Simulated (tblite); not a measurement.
# Geometry relaxation, with input and output: B₂AsH₅ (part 2 of 2)

The same run, continued: B₂AsH₅, SMILES BB[AsH2]; GFN2-xTB geometry optimisation, gas phase (tblite 0.8.0). It belongs to a series of runs on one base structure; here: H on B replaced by BH2.

Geometry of the input (Å):
```
B  -1.2453  0.3504  -0.1007
B  -0.1186  -0.8434  -0.0606
As 1.8453  -0.4049  0.3545
H  -2.3816  0.0955  -0.3416
H  -0.9417  1.4730  0.1059
H  -0.4360  -1.9687  -0.2523
H  1.8373  0.7944  -0.6643
H  1.4496  0.5131  1.5653
```

## Trajectory as extended XYZ, continued
```
8
Properties=species:S:1:pos:R:3:forces:R:3 step=44 energy=-199.08931
B    -1.3460    0.4646   -0.0560    0.0240  -0.2020   0.0620
B    -0.2446   -0.6069    0.2761    0.1980  -0.0080   0.0980
As    1.7890   -0.4746   -0.0297   -0.0870   0.0330   0.0410
H    -1.3918    0.1490   -1.1896   -0.2820   0.2300  -0.5250
H    -2.1238    1.2668    0.3061    0.2900  -0.0900   0.0380
H    -0.5107   -1.7502    0.3854   -0.0910   0.0100   0.1940
H     1.9272    0.9630   -0.4787   -0.1700   0.0660   0.0450
H     1.9097   -0.0023    1.3925    0.1190  -0.0400   0.0470
8
Properties=species:S:1:pos:R:3:forces:R:3 step=45 energy=-199.10723
B    -1.3477    0.4601   -0.0816    0.0470  -0.1990   0.3470
B    -0.2595   -0.6125    0.2955    0.2910   0.0730  -0.0240
As    1.7725   -0.4674   -0.0233   -0.0420  -0.0090   0.0680
H    -1.3883    0.1633   -1.2093   -0.2810   0.2030  -0.7080
H    -2.1112    1.2633    0.3027    0.2390  -0.0460   0.0030
H    -0.4985   -1.7576    0.3833   -0.1730  -0.1060   0.2540
H     1.9062    0.9688   -0.4617   -0.1660   0.1300   0.0330
H     1.9355   -0.0086    1.4006    0.0840  -0.0450   0.0270
8
Properties=species:S:1:pos:R:3:forces:R:3 step=46 energy=-199.13577
B    -1.3521    0.4457   -0.1172    0.0260  -0.1490   0.4880
B    -0.2794   -0.6223    0.3251    0.3870   0.1350  -0.2130
As    1.7534   -0.4546   -0.0094   -0.0250  -0.1000   0.0790
H    -1.3875    0.1951   -1.2520   -0.2300   0.1860  -0.6990
H    -2.0988    1.2543    0.2908    0.2090  -0.0410  -0.0260
H    -0.4890   -1.7700    0.3829   -0.2370  -0.2170   0.3290
H     1.8730    0.9806   -0.4247   -0.1570   0.2370   0.0020
H     1.9894   -0.0194    1.4108    0.0270  -0.0500   0.0400
8
Properties=species:S:1:pos:R:3:forces:R:3 step=48 energy=-199.19669
B    -1.3452    0.4038   -0.1846    0.0390  -0.0350   0.0460
B    -0.2956   -0.6521    0.3547    0.3620   0.0380  -0.4130
As    1.7327   -0.4290    0.0387   -0.0540  -0.2130  -0.1520
H    -1.4029    0.2586   -1.3547   -0.0790   0.1600  -0.1130
H    -2.0370    1.2342    0.2638    0.0470   0.0190   0.0260
H    -0.5263   -1.7974    0.3891   -0.1270  -0.2230   0.4110
H     1.7775    1.0164   -0.3252   -0.1120   0.3020  -0.0620
H     2.1058   -0.0252    1.4245   -0.0760  -0.0480   0.2570
8
Properties=species:S:1:pos:R:3:forces:R:3 step=50 energy=-199.23166
B    -1.3166    0.3934   -0.2181    0.1240  -0.1010  -0.2870
B    -0.2780   -0.6754    0.3250    0.0610  -0.2160  -0.1590
As    1.7332   -0.4225    0.0578    0.0050   0.0380  -0.2750
H    -1.3905    0.2645   -1.4014   -0.0910   0.2210   0.1680
H    -1.9725    1.2262    0.2653   -0.0580   0.1010   0.0160
H    -0.5988   -1.8081    0.4185    0.1480   0.0150   0.3250
H     1.6993    1.0485   -0.2790   -0.0360   0.0350  -0.0440
H     2.1330   -0.0172    1.4381   -0.1520  -0.0920   0.2560
8
Properties=species:S:1:pos:R:3:forces:R:3 step=51 energy=-199.24615
B    -1.3015    0.3940   -0.2303    0.1810  -0.2000  -0.3090
B    -0.2732   -0.6915    0.3102   -0.0650  -0.1970  -0.0520
As    1.7319   -0.4176    0.0544    0.0310   0.1730  -0.1670
H    -1.3676    0.2752   -1.4151   -0.1120   0.2330   0.1640
H    -1.9536    1.2237    0.2606   -0.0610   0.1260   0.0200
H    -0.6154   -1.8163    0.4406    0.2130   0.0600   0.2620
H     1.6581    1.0638   -0.2647    0.0130  -0.0630  -0.0230
H     2.1303   -0.0218    1.4504   -0.2000  -0.1310   0.1040
8
Properties=species:S:1:pos:R:3:forces:R:3 step=52 energy=-199.26730
B    -1.2783    0.3961   -0.2483    0.1950  -0.3090  -0.1910
B    -0.2722   -0.7208    0.2853   -0.0970  -0.0690   0.0930
As    1.7339   -0.4079    0.0451   -0.0530   0.2740  -0.0640
H    -1.3393    0.2997   -1.4283   -0.1310   0.2280   0.0110
H    -1.9255    1.2257    0.2526   -0.0040   0.1110   0.0250
H    -0.6200   -1.8328    0.4777    0.2300   0.0460   0.1680
H     1.5960    1.0804   -0.2396    0.0880  -0.1180  -0.0270
H     2.1144   -0.0309    1.4617   -0.2290  -0.1640  -0.0160
8
Properties=species:S:1:pos:R:3:forces:R:3 step=54 energy=-199.30393
B    -1.2353    0.3899   -0.2932    0.0850  -0.4360   0.0080
B    -0.3012   -0.7869    0.2588    0.1230   0.1830   0.1480
As    1.7066   -0.3629    0.0295   -0.2160   0.1250   0.1020
H    -1.2694    0.3893   -1.4669   -0.0660   0.1400  -0.2300
H    -1.8644    1.2342    0.2148    0.1060   0.0670   0.1180
H    -0.5670   -1.8916    0.5504    0.0650  -0.0110   0.0680
H     1.4516    1.1084   -0.1676    0.1730   0.0790  -0.0350
H     2.0882   -0.0709    1.4804   -0.2700  -0.1470  -0.1790
8
Properties=species:S:1:pos:R:3:forces:R:3 step=56 energy=-199.31906
B    -1.2130    0.3792   -0.3184   -0.0390  -0.3420   0.0050
B    -0.3265   -0.8145    0.2583    0.2530   0.0490   0.1340
As    1.6653   -0.3255    0.0311   -0.1770  -0.2210  -0.0980
H    -1.2152    0.4318   -1.4927   -0.0330   0.0930  -0.1850
H    -1.8128    1.2434    0.1985    0.1280   0.0230   0.1190
H    -0.5240   -1.9276    0.5784   -0.0410   0.0710   0.0400
H     1.3730    1.1210   -0.1202    0.1400   0.3930  -0.0340
H     2.0623   -0.0984    1.4711   -0.2300  -0.0670   0.0200
8
Properties=species:S:1:pos:R:3:forces:R:3 step=57 energy=-199.32687
B    -1.2025    0.3717   -0.3316   -0.0510  -0.2710  -0.0100
B    -0.3329   -0.8259    0.2587    0.2180  -0.0160   0.1260
As    1.6449   -0.3118    0.0339   -0.1450  -0.2020  -0.2090
H    -1.1835    0.4415   -1.5075   -0.0470   0.0870  -0.1120
H    -1.7831    1.2460    0.1952    0.1300  -0.0150   0.0760
H    -0.5210   -1.9391    0.5884   -0.0440   0.1000   0.0320
H     1.3378    1.1357   -0.0981    0.1470   0.3580  -0.0210
H     2.0494   -0.1087    1.4673   -0.2080  -0.0430   0.1180
8
Properties=species:S:1:pos:R:3:forces:R:3 step=58 energy=-199.34291
B    -1.1850    0.3493   -0.3547   -0.0260  -0.0410  -0.0830
B    -0.3450   -0.8520    0.2525    0.0850  -0.1240   0.1650
As    1.5964   -0.2780    0.0351    0.0400  -0.1810  -0.2730
H    -1.1170    0.4498   -1.5320   -0.1070   0.0740   0.0060
H    -1.7086    1.2540    0.1888    0.0940  -0.0930   0.0020
H    -0.5245   -1.9597    0.6063   -0.0030   0.1110   0.0140
H     1.2824    1.1761   -0.0602    0.1130   0.2580   0.0220
H     2.0102   -0.1301    1.4704   -0.1970  -0.0050   0.1480
8
Properties=species:S:1:pos:R:3:forces:R:3 step=60 energy=-199.35886
B    -1.1953    0.3339   -0.3573    0.2040  -0.0540  -0.0220
B    -0.3514   -0.8701    0.2372    0.0380   0.0830   0.1610
As    1.5874   -0.2651    0.0178    0.0170  -0.0310  -0.1030
H    -1.1046    0.4394   -1.5278   -0.1810   0.0900  -0.1220
H    -1.6584    1.2626    0.1930   -0.0050  -0.0590   0.0230
H    -0.5259   -1.9647    0.6165    0.0430  -0.0030   0.0080
H     1.3065    1.2141   -0.0489    0.0430   0.0040   0.0080
H     1.9507   -0.1407    1.4758   -0.1590  -0.0300   0.0470
8
Properties=species:S:1:pos:R:3:forces:R:3 step=62 energy=-199.36365
B    -1.2058    0.3321   -0.3552    0.2480  -0.1040   0.0100
B    -0.3573   -0.8702    0.2363    0.1720   0.1700   0.0840
As    1.6013   -0.2681    0.0090   -0.1230  -0.0110  -0.0290
H    -1.1369    0.4406   -1.5241   -0.1630   0.0610  -0.1780
H    -1.6554    1.2638    0.1947   -0.0370  -0.0060   0.0800
H    -0.5145   -1.9668    0.6129    0.0210  -0.0180   0.0200
H     1.3409    1.2174   -0.0405    0.0070  -0.0210  -0.0380
H     1.9367   -0.1394    1.4730   -0.1250  -0.0710   0.0520
8
Properties=species:S:1:pos:R:3:forces:R:3 step=63 energy=-199.36609
B    -1.2043    0.3327   -0.3548    0.2120  -0.1170  -0.0290
B    -0.3594   -0.8676    0.2398    0.2330   0.1410   0.0320
As    1.6046   -0.2668    0.0063   -0.1460  -0.0550   0.0040
H    -1.1515    0.4394   -1.5254   -0.1420   0.0460  -0.1540
H    -1.6519    1.2625    0.1948   -0.0540   0.0520   0.1110
H    -0.5118   -1.9685    0.6061    0.0190  -0.0040   0.0340
H     1.3544    1.2172   -0.0326   -0.0190   0.0240  -0.0610
H     1.9290   -0.1394    1.4721   -0.1030  -0.0870   0.0630
8
Properties=species:S:1:pos:R:3:forces:R:3 step=64 energy=-199.36855
B    -1.1932    0.3325   -0.3635    0.1360  -0.1000  -0.0150
B    -0.3613   -0.8716    0.2386    0.2470   0.0760   0.0050
As    1.6017   -0.2601    0.0050   -0.1430  -0.0720   0.0300
H    -1.1594    0.4411   -1.5352   -0.1130   0.0390  -0.1220
H    -1.6327    1.2626    0.1946   -0.0420   0.0480   0.0960
H    -0.5133   -1.9757    0.6049    0.0350   0.0740   0.0190
H     1.3493    1.2227   -0.0112   -0.0330   0.0410  -0.0890
H     1.9179   -0.1421    1.4729   -0.0880  -0.1060   0.0760
8
Properties=species:S:1:pos:R:3:forces:R:3 step=66 energy=-199.37199
B    -1.1719    0.3367   -0.3700    0.0330  -0.1300  -0.0250
B    -0.3531   -0.8744    0.2347    0.1410   0.0440  -0.0050
As    1.5952   -0.2525    0.0072   -0.0310  -0.0810   0.0620
H    -1.1609    0.4331   -1.5442   -0.0810   0.0650  -0.0870
H    -1.6112    1.2629    0.1947   -0.0260   0.0680   0.0760
H    -0.5255   -1.9786    0.5959    0.0830   0.1030   0.0180
H     1.3393    1.2298    0.0079   -0.0470   0.0430  -0.1020
H     1.8972   -0.1477    1.4802   -0.0720  -0.1110   0.0640
8
Properties=species:S:1:pos:R:3:forces:R:3 step=68 energy=-199.37711
B    -1.1643    0.3450   -0.3712   -0.0240  -0.1620  -0.0230
B    -0.3370   -0.8717    0.2204   -0.0060   0.1350   0.0280
As    1.6000   -0.2536    0.0166    0.0830  -0.0360   0.0510
H    -1.1786    0.4230   -1.5483   -0.0600   0.1020  -0.0490
H    -1.6123    1.2699    0.1960    0.0270  -0.0030   0.0260
H    -0.5242   -1.9724    0.5805    0.0950   0.0620   0.0160
H     1.3485    1.2340    0.0146   -0.0420  -0.0130  -0.0760
H     1.8768   -0.1648    1.4976   -0.0730  -0.0860   0.0260
8
Properties=species:S:1:pos:R:3:forces:R:3 step=69 energy=-199.38175
B    -1.1683    0.3513   -0.3712   -0.0440  -0.1710  -0.0450
B    -0.3250   -0.8647    0.2072   -0.0540   0.2140   0.0350
As    1.6128   -0.2565    0.0269    0.1070  -0.0120   0.0300
H    -1.2100    0.4173   -1.5508   -0.0400   0.1130   0.0040
H    -1.6197    1.2778    0.1969    0.0640  -0.0670  -0.0020
H    -0.5097   -1.9663    0.5623    0.0730   0.0330   0.0200
H     1.3727    1.2365    0.0197   -0.0390  -0.0550  -0.0430
H     1.8563   -0.1860    1.5154   -0.0680  -0.0550   0.0010
8
Properties=species:S:1:pos:R:3:forces:R:3 step=70 energy=-199.38633
B    -1.1791    0.3557   -0.3725   -0.0440  -0.1530  -0.0680
B    -0.3156   -0.8541    0.1945   -0.0300   0.2390   0.0220
As    1.6307   -0.2592    0.0389    0.0660  -0.0060  -0.0050
H    -1.2514    0.4147   -1.5531   -0.0180   0.1050   0.0550
H    -1.6265    1.2860    0.1972    0.0810  -0.1210  -0.0160
H    -0.4866   -1.9612    0.5404    0.0350   0.0370   0.0250
H     1.4046    1.2383    0.0268   -0.0340  -0.0850  -0.0050
H     1.8329   -0.2108    1.5340   -0.0560  -0.0170  -0.0080
8
Properties=species:S:1:pos:R:3:forces:R:3 step=72 energy=-199.39092
B    -1.1925    0.3535   -0.3794   -0.0060  -0.0780  -0.0550
B    -0.3110   -0.8406    0.1867    0.0910   0.0870  -0.0180
As    1.6506   -0.2581    0.0516   -0.0670  -0.0310  -0.0630
H    -1.2893    0.4201   -1.5565   -0.0090   0.0680   0.0380
H    -1.6199    1.2891    0.1950    0.0390  -0.1070   0.0100
H    -0.4612   -1.9587    0.5182   -0.0030   0.1140   0.0300
H     1.4256    1.2385    0.0420   -0.0150  -0.0710   0.0240
H     1.8069   -0.2343    1.5486   -0.0300   0.0190   0.0360
8
Properties=species:S:1:pos:R:3:forces:R:3 step=74 energy=-199.39455
B    -1.1926    0.3482   -0.3961    0.0290  -0.0140  -0.0380
B    -0.3022   -0.8328    0.1760    0.1170  -0.0720  -0.0340
As    1.6619   -0.2533    0.0594   -0.1280  -0.0360  -0.0300
H    -1.3028    0.4296   -1.5685   -0.0160   0.0500   0.0020
H    -1.5977    1.2817    0.1932   -0.0210  -0.0550   0.0270
H    -0.4584   -1.9511    0.5095    0.0080   0.1380   0.0350
H     1.4112    1.2358    0.0727    0.0230  -0.0250   0.0070
H     1.7896   -0.2488    1.5600   -0.0120   0.0130   0.0310
8
Properties=species:S:1:pos:R:3:forces:R:3 step=75 energy=-199.39654
B    -1.1929    0.3469   -0.4072    0.0530   0.0000  -0.0390
B    -0.2926   -0.8276    0.1650    0.0710  -0.0930  -0.0280
As    1.6680   -0.2530    0.0639   -0.1100  -0.0200   0.0130
H    -1.3126    0.4353   -1.5779   -0.0210   0.0500   0.0060
H    -1.5910    1.2760    0.1935   -0.0410  -0.0470   0.0210
H    -0.4580   -1.9411    0.5067    0.0120   0.1050   0.0380
H     1.4044    1.2315    0.0941    0.0440   0.0060  -0.0110
H     1.7838   -0.2585    1.5680   -0.0090  -0.0010   0.0000
8
Properties=species:S:1:pos:R:3:forces:R:3 step=76 energy=-199.39805
B    -1.1952    0.3473   -0.4152    0.0720  -0.0070  -0.0490
B    -0.2840   -0.8228    0.1549    0.0090  -0.0510  -0.0190
As    1.6724   -0.2551    0.0667   -0.0650  -0.0050   0.0510
H    -1.3226    0.4399   -1.5853   -0.0230   0.0530   0.0260
H    -1.5948    1.2705    0.1946   -0.0410  -0.0570   0.0070
H    -0.4568   -1.9300    0.5067    0.0060   0.0510   0.0420
H     1.4058    1.2266    0.1103    0.0530   0.0340  -0.0270
H     1.7841   -0.2669    1.5737   -0.0110  -0.0180  -0.0320
8
Properties=species:S:1:pos:R:3:forces:R:3 step=78 energy=-199.40074
B    -1.2045    0.3494   -0.4260    0.0820  -0.0350  -0.0670
B    -0.2736   -0.8134    0.1408   -0.0700   0.0930  -0.0050
As    1.6793   -0.2617    0.0677    0.0130   0.0120   0.0950
H    -1.3395    0.4505   -1.5962   -0.0220   0.0520   0.0720
H    -1.6277    1.2559    0.1967   -0.0080  -0.0920  -0.0200
H    -0.4523   -1.9083    0.5150   -0.0180  -0.0480   0.0440
H     1.4313    1.2205    0.1309    0.0390   0.0620  -0.0470
H     1.7960   -0.2835    1.5773   -0.0170  -0.0430  -0.0720
8
Properties=species:S:1:pos:R:3:forces:R:3 step=80 energy=-199.40576
B    -1.2227    0.3493   -0.4501    0.0420  -0.0200  -0.0450
B    -0.2630   -0.7901    0.1252   -0.0700   0.1760   0.0010
As    1.6943   -0.2676    0.0735    0.0430   0.0100   0.0850
H    -1.3641    0.4784   -1.6166   -0.0140   0.0230   0.0820
H    -1.7032    1.2136    0.1950    0.0470  -0.1050  -0.0400
H    -0.4477   -1.8707    0.5339   -0.0360  -0.0890   0.0230
H     1.4959    1.2209    0.1653    0.0000   0.0460  -0.0450
H     1.8196   -0.3244    1.5800   -0.0120  -0.0390  -0.0600
8
Properties=species:S:1:pos:R:3:forces:R:3 step=81 energy=-199.40800
B    -1.2279    0.3476   -0.4634    0.0160  -0.0040  -0.0250
B    -0.2593   -0.7775    0.1214   -0.0280   0.1120  -0.0020
As    1.7018   -0.2665    0.0805    0.0220  -0.0070   0.0420
H    -1.3733    0.4917   -1.6255   -0.0080   0.0060   0.0450
H    -1.7300    1.1900    0.1915    0.0380  -0.0610  -0.0190
H    -0.4500   -1.8559    0.5386   -0.0230  -0.0530   0.0080
H     1.5220    1.2249    0.1803   -0.0120   0.0260  -0.0270
H     1.8258   -0.3448    1.5828   -0.0040  -0.0180  -0.0220
8
Properties=species:S:1:pos:R:3:forces:R:3 step=82 energy=-199.40882
B    -1.2276    0.3463   -0.4714    0.0100  -0.0040  -0.0160
B    -0.2572   -0.7713    0.1200    0.0020   0.0280  -0.0070
As    1.7060   -0.2644    0.0870   -0.0020  -0.0160   0.0070
H    -1.3787    0.4966   -1.6302   -0.0040   0.0010   0.0110
H    -1.7329    1.1790    0.1894    0.0090  -0.0110   0.0080
H    -0.4539   -1.8511    0.5368   -0.0060  -0.0100   0.0010
H     1.5275    1.2277    0.1880   -0.0090   0.0130  -0.0110
H     1.8259   -0.3536    1.5867    0.0000  -0.0010   0.0070
8
Properties=species:S:1:pos:R:3:forces:R:3 step=84 energy=-199.40897
B    -1.2255    0.3463   -0.4760    0.0050  -0.0020  -0.0020
B    -0.2546   -0.7693    0.1167    0.0030  -0.0090  -0.0020
As    1.7086   -0.2640    0.0919   -0.0060  -0.0060  -0.0010
H    -1.3849    0.4962   -1.6327   -0.0020   0.0050  -0.0040
H    -1.7266    1.1774    0.1895   -0.0020  -0.0010   0.0080
H    -0.4565   -1.8494    0.5325    0.0020   0.0060  -0.0010
H     1.5247    1.2283    0.1923    0.0010   0.0020  -0.0050
H     1.8238   -0.3561    1.5919   -0.0030   0.0050   0.0060
```

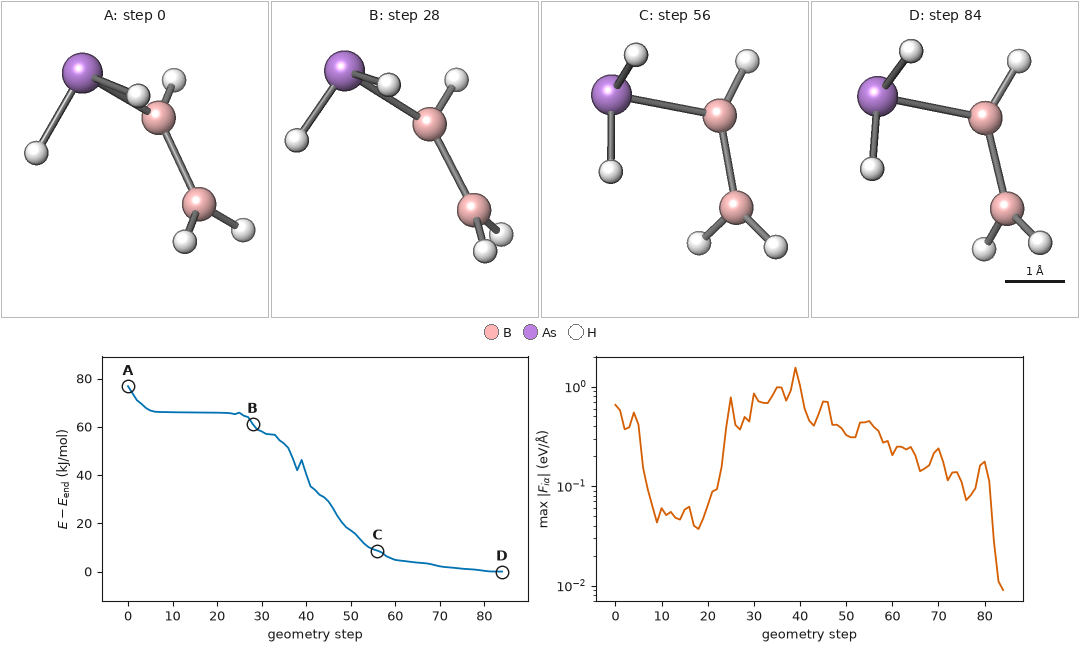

Fig. 1: Frames of the relaxation (ball-and-stick view, seen at a tilt) above the curves, on which the letters mark them (steps are counted from 0).

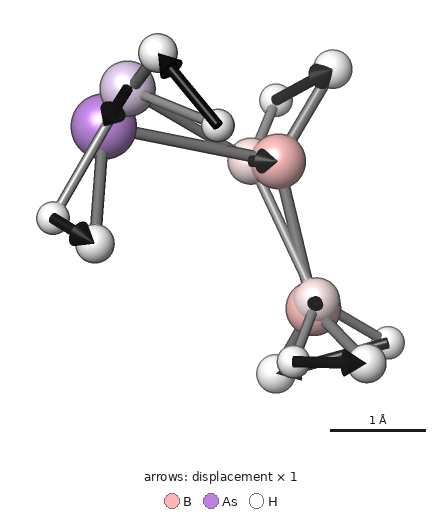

Fig. 2: Start (faint) and end (solid) with the displacements as black arrows, at true length (ball-and-stick view, seen at a tilt). The two geometries are laid on each other by the best rigid fit. H4 moves most after the best rigid fit: 1.24 Å. By element the largest moves are H 1.24 Å, As 0.63 Å, B 0.35 Å. Among the contacts that change: As3–H7 1.574 → 1.507 Å, B1–B2 1.642 → 1.593 Å, B2–As3 2.055 → 2.027 Å, B1–H4 1.189 → 1.177 Å. Among the angles that change: B1–B2–H6 120.2° → 132.1°, B1–B2–As3 120.4° → 114.3°, As3–B2–H6 119.4° → 113.6°. The energy falls by 76.8 kJ/mol in 84 geometry steps. The largest force component goes from 0.66 to 0.009 eV/Å. (Atoms are counted from 1 in the order of the input.)

Time and hardware: the GFN2-xTB geometry optimisation behind this (8 atoms in its input) took 1.3 s (wall time) on one thread of Intel Xeon at 2.5 GHz, with a peak memory of 0.18 GiB. The host was shared with other jobs, which can slow a run.
